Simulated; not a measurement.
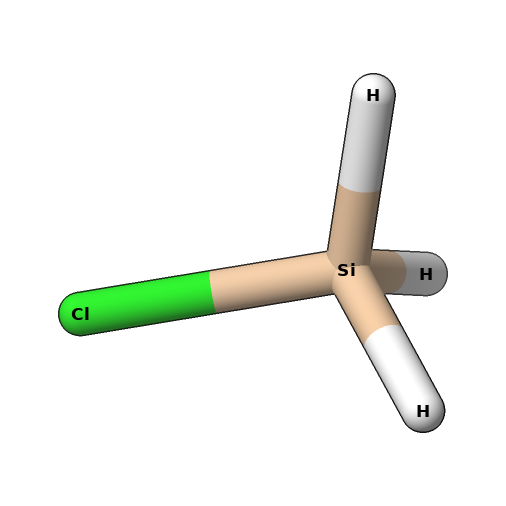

The geometry was computed by an optimisation with PBE0-D4/def2-TZVP.

**Count the atoms of each element.**

ClH₃Si, 5 atoms: 1 chlorine, 3 hydrogen and 1 silicon.

**How many sets of symmetry-equivalent atoms are there?**

3: 1 Si, 3 H, 1 Cl.

The parts below concern this one geometry. Atoms keep their numbers from picture to picture.

**Geometry**

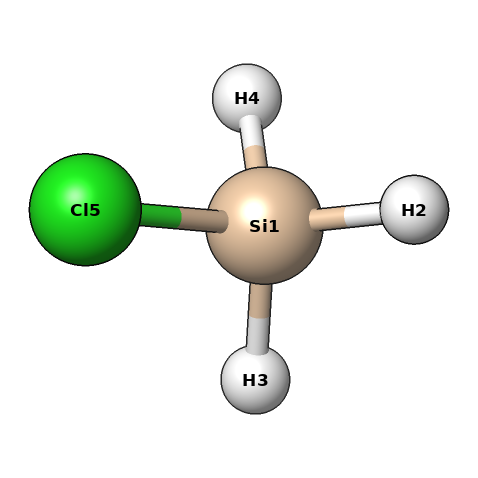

Numbered structure.

Estimate the angles H2–Si1–H3, H2–Si1–Cl5.

| angle | degrees |
| --- | --- |
| H2–Si1–H3 | 110.4 |
| H2–Si1–Cl5 | 108.5 |

**Electronic properties**

Level of theory: RKS PBE0-D4/def2-TZVP.

Predict the main results.

- dipole moment: 1.26 D
- harmonic zero-point energy: 68.6 kJ/mol

**Vibrations**

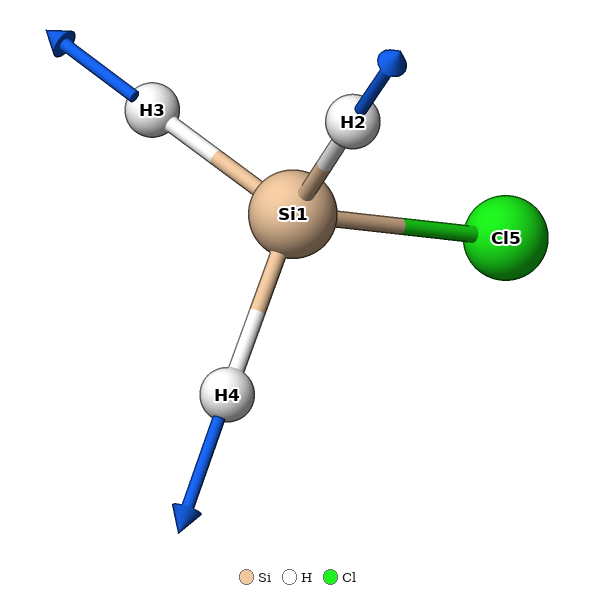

The arrows show one normal mode. Harmonic vibrations computed with RKS PBE0-D4/def2-TZVP at a stationary point of the same level.

**Describe the motion.**

Mostly in-phase stretching of 3 Si–H bonds.

**At what wavenumber does it lie?**

2247 cm⁻¹; it is mode 7 of 9 counted from the lowest.

**Charges**

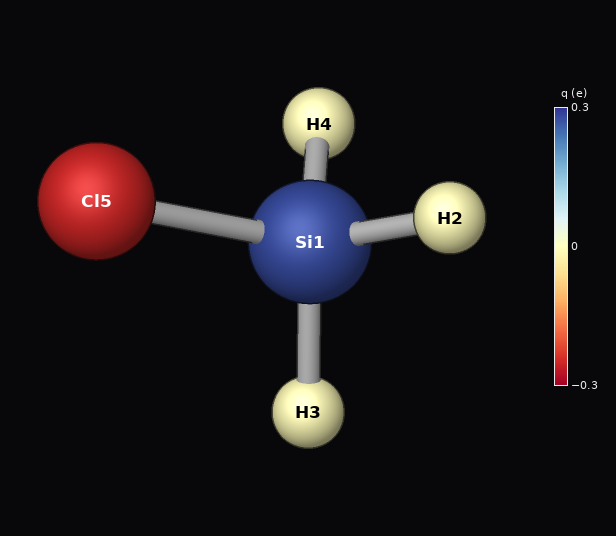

Atoms are coloured by their Mulliken charges. Method: RKS PBE0-D4/def2-TZVP.

Give the Mulliken charges atom by atom.

| atom | value (e) |
| --- | --- |
| Si1 | 0.28 |
| H2 | −0.01 |
| H3 | −0.01 |
| H4 | −0.01 |
| Cl5 | −0.25 |

Mulliken values depend strongly on the basis set and can even reverse the polarity of a bond.

Wall-clock times with 5 atoms in the input: PBE0-D4/def2-TZVP relaxation, 1.1 s; PBE0-D4/def2-TZVP vibrational analysis, 2.8 s. They ran on 4 threads (processor not recorded). Each time covers all that its run computed. The program was a development build.
